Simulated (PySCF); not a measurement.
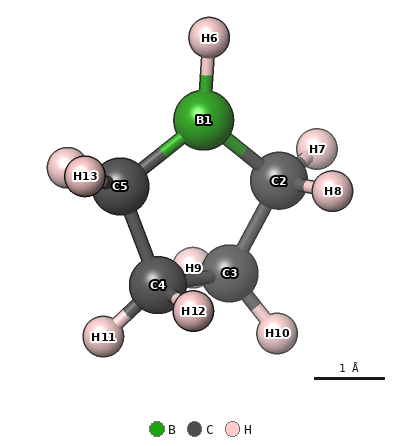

The structure (ball-and-stick view, seen at a tilt; atoms are numbered from 1 in the order of the input).

## What a change does: NMR shielding calculation on C4H9B

System: C4H9B, SMILES B1CCCC1.
Method of run 1: GIAO PBE0/6-31G NMR shielding, non-relativistic, gas phase (PySCF 2.14.0).

The geometry comes from this level: PBE0-D3(BJ)/def2-SVP. Text and figures count atoms from 1; the logs count them from 0 in places.

**The input, run 1**
```
{"job": {"kind": "nmr", "xc": "PBE0", "basis": "6-31G", "pop": true}, "charge": 0, "multiplicity": 1}
B     -0.077440     1.493782     0.057501
C     -1.261882     0.523201    -0.281576
C     -0.680247    -0.883504    -0.075800
C      0.812752    -0.750017    -0.393515
C      1.221097     0.621738     0.164406
H     -0.154709     2.692587     0.207169
H     -2.237408     0.712865     0.191607
H     -1.420536     0.712382    -1.367597
H     -0.804874    -1.174596     0.982547
H     -1.175441    -1.664613    -0.674685
H      1.409025    -1.588670     0.000322
H      0.956085    -0.752406    -1.488962
H      2.160342     1.039281    -0.229298
H      1.371684     0.551729     1.265765
```

The first line tells a small driver script what to run in PySCF; the rest is the geometry in Å.

Command:
```bash
OMP_NUM_THREADS=1 python <driver script> task.json out
```

Hardware: 1 CPU thread, shared host.

**Output (run 1)**
```
coarse grid: 11016 points
cycle   1  E = -182.4055574737  dE =  4.223e-01  |g| = 4.045e-01  |ddm| = 3.139e+00
cycle   2  E = -182.3939216862  dE =  1.164e-02  |g| = 4.570e-01  |ddm| = 9.232e-01
cycle   3  E = -182.4517128754  dE = -5.779e-02  |g| = 1.685e-02  |ddm| = 5.356e-01
cycle   4  E = -182.4517861232  dE = -7.325e-05  |g| = 8.220e-03  |ddm| = 3.661e-02
cycle   5  E = -182.4518052779  dE = -1.915e-05  |g| = 2.009e-03  |ddm| = 1.129e-02
cycle   6  E = -182.4518063450  dE = -1.067e-06  |g| = 3.811e-04  |ddm| = 2.532e-03
final grid: 104392 points
cycle   7  E = -182.4106526845  dE = -1.256e-05  |g| = 6.699e-03  |ddm| = 1.908e-02
cycle   8  E = -182.4106482628  dE =  4.422e-06  |g| = 7.876e-03  |ddm| = 1.586e-02
cycle   9  E = -182.4106652234  dE = -1.696e-05  |g| = 1.120e-04  |ddm| = 8.561e-03
cycle  10  E = -182.4106652263  dE = -2.826e-09  |g| = 6.890e-05  |ddm| = 2.383e-04
cycle  11  E = -182.4106652276  dE = -1.334e-09  |g| = 1.364e-05  |ddm| = 8.782e-05
cycle  12  E = -182.4106652276  dE = -4.661e-11  |g| = 3.613e-06  |ddm| = 1.858e-05
converged SCF energy = -182.4106652276

GIAO shielding tensors (ppm)
atom      isotropic    diamagn.    paramagn.     s11        s22        s33       span
  0 B       30.290     192.462    -162.172    -34.952      0.526    125.296    160.248
  1 C      165.032     247.735     -82.703    150.487    163.904    180.703     30.216
  2 C      170.942     243.471     -72.529    147.579    177.180    188.067     40.488
  3 C      170.900     243.213     -72.313    147.431    177.197    188.074     40.643
  4 C      165.158     248.194     -83.036    150.689    163.993    180.793     30.104
  5 H       24.034      28.692      -4.659     19.195     25.082     27.824      8.630
  6 H       30.320      29.243       1.078     25.929     28.687     36.345     10.417
  7 H       31.598      29.275       2.323     26.331     29.712     38.750     12.419
  8 H       30.904      30.164       0.741     26.169     29.237     37.307     11.137
  9 H       30.539      30.047       0.492     25.742     28.657     37.218     11.476
 10 H       30.538      29.888       0.650     25.740     28.657     37.216     11.476
 11 H       30.901      30.318       0.583     26.168     29.232     37.303     11.134
 12 H       30.321      29.372       0.950     25.932     28.677     36.355     10.424
 13 H       31.590      29.271       2.319     26.320     29.701     38.750     12.430
```

For run 2 the input was changed thus:
```diff
-"basis": "6-31G"
+"basis": "STO-3G"
```

How does run 2 compare with run 1?

The total energy of run 2 is 1319.1 kcal/mol higher, which measures the change of settings and not a stability. The HOMO goes from −8.16 to −6.91 eV. The LUMO goes from −0.30 to 2.28 eV. The dipole moment goes from 0.39 to 0.24 D. Of all shieldings, the largest change is that of C2, by +38.7 ppm. The SCF takes 10 iterations against 12. The basis functions go from 63 to 34.

**Output (run 2)**
```
coarse grid: 11016 points
cycle   1  E = -180.3060546484  dE =  3.492e-01  |g| = 2.369e-01  |ddm| = 4.445e+00
cycle   2  E = -180.3139872379  dE = -7.933e-03  |g| = 1.826e-01  |ddm| = 5.604e-01
cycle   3  E = -180.3242251857  dE = -1.024e-02  |g| = 9.766e-03  |ddm| = 2.469e-01
cycle   4  E = -180.3242540921  dE = -2.891e-05  |g| = 3.399e-03  |ddm| = 1.796e-02
cycle   5  E = -180.3242578031  dE = -3.711e-06  |g| = 5.102e-04  |ddm| = 5.104e-03
final grid: 104392 points
cycle   6  E = -180.3086217952  dE = -5.995e-06  |g| = 3.312e-03  |ddm| = 1.196e-02
cycle   7  E = -180.3086230624  dE = -1.267e-06  |g| = 2.676e-03  |ddm| = 7.971e-03
cycle   8  E = -180.3086253021  dE = -2.240e-06  |g| = 7.556e-05  |ddm| = 3.547e-03
cycle   9  E = -180.3086253041  dE = -1.977e-09  |g| = 1.895e-05  |ddm| = 1.342e-04
cycle  10  E = -180.3086253042  dE = -1.117e-10  |g| = 4.317e-06  |ddm| = 2.939e-05
converged SCF energy = -180.3086253042

GIAO shielding tensors (ppm)
atom      isotropic    diamagn.    paramagn.     s11        s22        s33       span
  0 B       34.425     198.634    -164.209    -37.542      2.622    138.195    175.737
  1 C      203.720     245.785     -42.065    197.988    199.680    213.492     15.503
  2 C      201.986     245.070     -43.084    178.814    208.352    218.791     39.976
  3 C      201.949     244.789     -42.840    178.706    208.339    218.802     40.096
  4 C      203.800     246.185     -42.385    197.989    199.814    213.596     15.606
  5 H       25.106      30.539      -5.433     20.972     26.231     28.115      7.143
  6 H       30.857      29.762       1.095     25.887     27.977     38.708     12.820
  7 H       31.758      30.423       1.335     26.047     29.532     39.696     13.649
  8 H       31.403      31.930      -0.527     26.558     28.871     38.778     12.220
  9 H       31.235      30.429       0.805     25.934     28.175     39.595     13.661
 10 H       31.232      30.463       0.769     25.930     28.174     39.592     13.662
 11 H       31.400      31.510      -0.109     26.558     28.867     38.776     12.217
 12 H       30.858      29.694       1.164     25.891     27.969     38.715     12.824
 13 H       31.751      30.857       0.894     26.034     29.527     39.693     13.659
```

**The two runs side by side**

| quantity | run 1 | run 2 |
| --- | --- | --- |
| outcome | converged | converged |
| total energy (hartree) | −182.410665 | −180.308625 |
| HOMO (eV) | −8.16 | −6.91 |
| LUMO (eV) | −0.30 | 2.28 |
| dipole moment (D) | 0.39 | 0.24 |
| shielding of B1 (ppm) | 30.3 | 34.4 |
| shielding of C2 (ppm) | 165.0 | 203.7 |
| shielding of C3 (ppm) | 170.9 | 202.0 |
| shielding of C4 (ppm) | 170.9 | 201.9 |
| shielding of C5 (ppm) | 165.2 | 203.8 |
| shielding of H6 (ppm) | 24.0 | 25.1 |
| shielding of H10 (ppm) | 30.5 | 31.2 |
| SCF iterations | 12 | 10 |
| basis functions | 63 | 34 |
| wall time (shared host) | 4.4 s | 2.3 s |

Hardware for the timed runs behind this: one thread of Arm Neoverse V2. The machines were shared with other jobs.
